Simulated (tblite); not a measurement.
Relaxed scan, with input and output: C$_{3}$H$_{7}$B

- system: C$_{3}$H$_{7}$B
- method: GFN2-xTB relaxed scan under a harmonic restraint, gas phase (tblite 0.8.0)

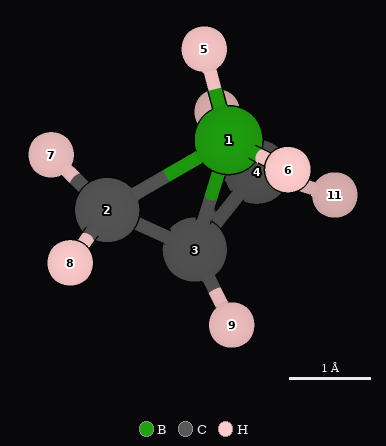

Fig. 1: The structure (ball-and-stick view, seen at a tilt; atoms are numbered from 1 in the order of the input).

Input
```
{"job": {"xc": "GFN2-xTB", "basis": "xTB", "coordinate": [["d", [0, 1], 1], ["d", [0, 3], -1]], "kind": "drive"}, "charge": 0, "multiplicity": 1}
B      0.712586     0.468502     0.223440
C      0.528613    -1.025046    -0.690186
C     -0.483518    -0.074064    -0.924435
C     -1.047092     0.517015     0.221758
H      0.996940     0.122635     1.303794
H      1.310436     1.363712    -0.252522
H      0.361713    -1.821176     0.018961
H      1.157646    -1.315417    -1.519437
H     -0.494226     0.467858    -1.861202
H     -1.380361    -0.108435     1.033984
H     -1.637986     1.412141     0.097237
```

The first line tells a small driver script what to run in tblite; the rest is the geometry in Å.

Machine: 1 CPU thread, shared host.

Launch command:
```bash
OMP_NUM_THREADS=1 python <driver script> task.json out
```

Log
```
point  coordinate     E/eV
  0      0.152     -303.92479
  1      0.310     -303.91226
  2      0.467     -303.90508
  3      0.627     -303.90506
  4      0.785     -303.91304
  5      0.942     -303.92501
  6      1.097     -303.93610
  7      1.252     -303.94175
```

Key numbers

| quantity | value |
| --- | --- |
| outcome | converged |
| peak memory | 0.19 GiB |

The tblite run behind this (11 atoms in its input) took 0.46 s of wall time on one thread of Arm Neoverse V1. The machine was shared with other jobs.
